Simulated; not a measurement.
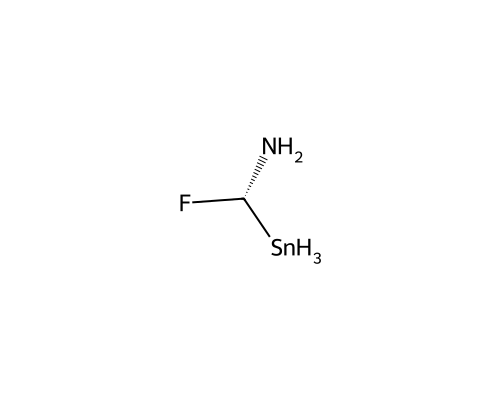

Skeletal drawing of a molecule.

Write the SMILES.

N[C@@H](F)[SnH3]

What is the molecular formula?

CH6FNSn.

An optimisation with PBE0-D4/def2-TZVP gave a structure of which point group?

C1.

More results for the same structure follow; atom numbers are the same in all pictures, views and colours differ. The geometry was computed by an optimisation with PBE0-D4/def2-TZVP. No frequency run is at hand to confirm it as a minimum.

### Shape

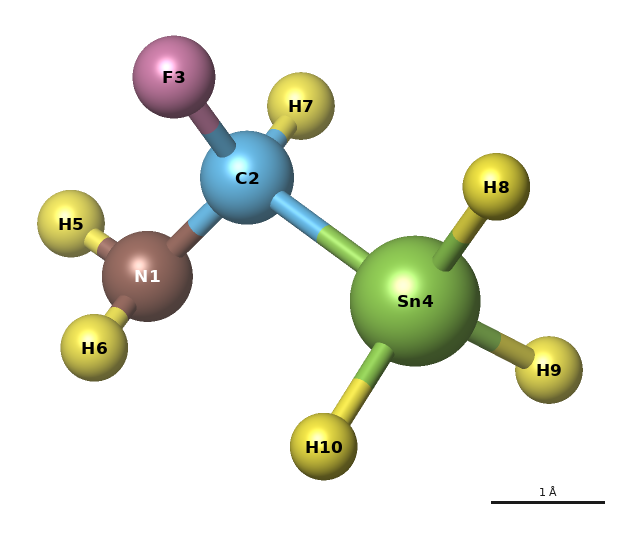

Numbered structure. No frequency run is at hand to confirm it as a minimum.

How are the neighbours of atom 2 arranged?

C2 has 4 neighbours (N1 at 1.40, F3 at 1.42, Sn4 at 2.18, H7 at 1.09 Å); the arrangement is tetrahedral.

How are the neighbours of atom 4 arranged?

Sn4 has 4 neighbours (C2 at 2.18, H8 at 1.70, H9 at 1.71, H10 at 1.71 Å); the arrangement is tetrahedral.

Describe the coordination of atom 1.

N1 has 3 neighbours (C2 at 1.40, H5 at 1.01, H6 at 1.01 Å); the arrangement is trigonal pyramidal.

### Charges

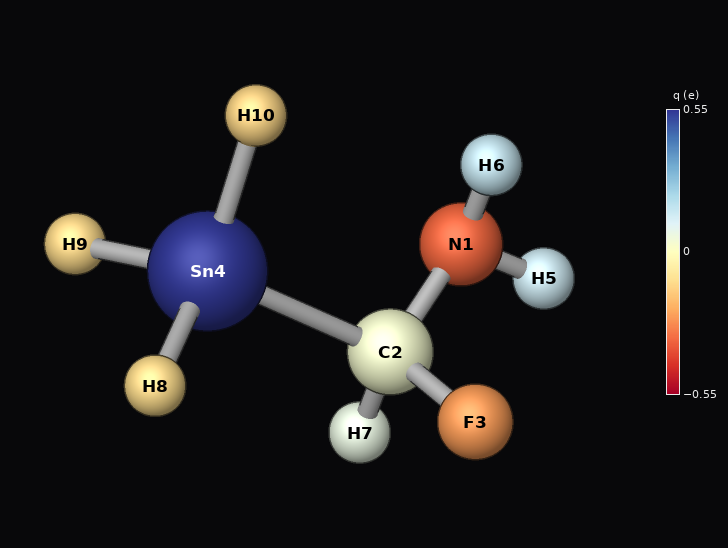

Atoms are coloured by their Mulliken charges. No frequency run is at hand to confirm it as a minimum. Level of theory: RKS r2SCAN-D4/def2-TZVPP, core potentials on Sn.

Give the Mulliken charges atom by atom.

```tsv
atom	value (e)
N1	−0.34
C2	0.03
F3	−0.25
Sn4	0.54
H5	0.14
H6	0.16
H7	0.07
H8	−0.12
H9	−0.12
H10	−0.13
```

### Electronic properties

No frequency run is at hand to confirm it as a minimum. Level of theory: RKS PBE0-D4/def2-TZVPP, core potentials on Sn.

Estimate the HOMO energy (Kohn–Sham orbital).

−7.72 eV.

What is the dispersion correction?

−14.7 kJ/mol.

Give the HOMO–LUMO gap at this level.

7.91 eV.

### Dipole moment

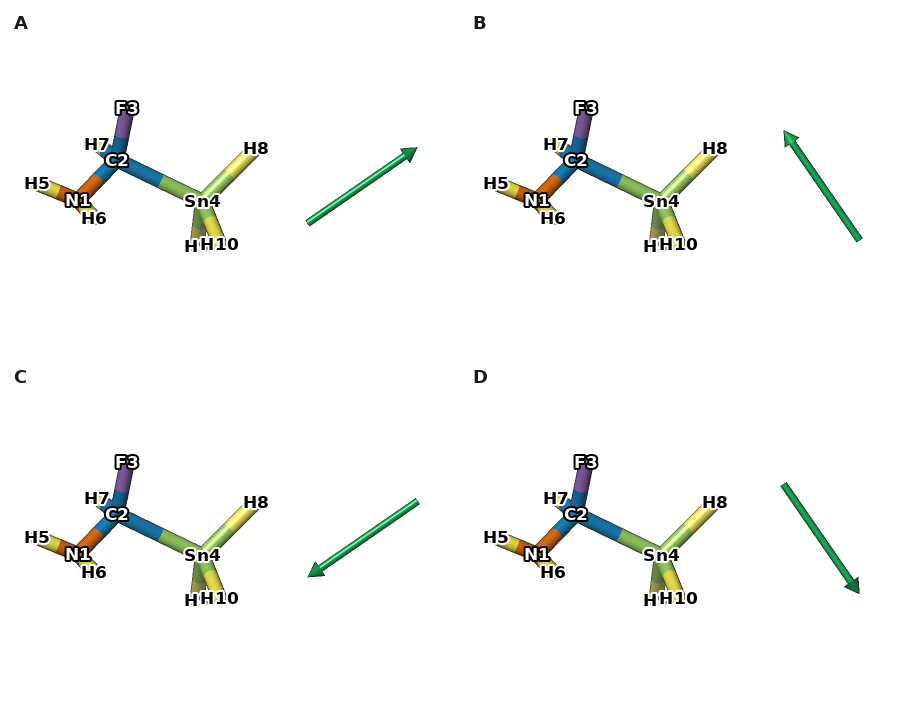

The same molecule four times, each with an arrow. No frequency run is at hand to confirm it as a minimum. Method: RKS PBE-D4/def2-TZVPP, core potentials on Sn.

Which arrow points along the dipole moment, from the negative to the positive end?

C. The dipole moment is 1.24 D; it points from the side of H8 to the side of H5 (the outermost atoms at the two ends).

Mulliken values depend strongly on the basis set and can even reverse the polarity of a bond.

Wall-clock times with 10 atoms in the input: PBE-D4/def2-TZVPP single point, 2 s; PBE0-D4/def2-TZVPP single point, 2.3 s; r2SCAN-D4/def2-TZVPP single point, 3.8 s; PBE0-D4/def2-TZVP relaxation, 28 s. They ran on 4 threads of Arm Neoverse V2. Launch command: `dft run in.yaml --threads 4 --pin off --events-out ev --progress --plain --max-ram 10444MiB`. The times give a sense of scale, and aren't a controlled comparison. The hosts were shared with other jobs. The program was a development build.
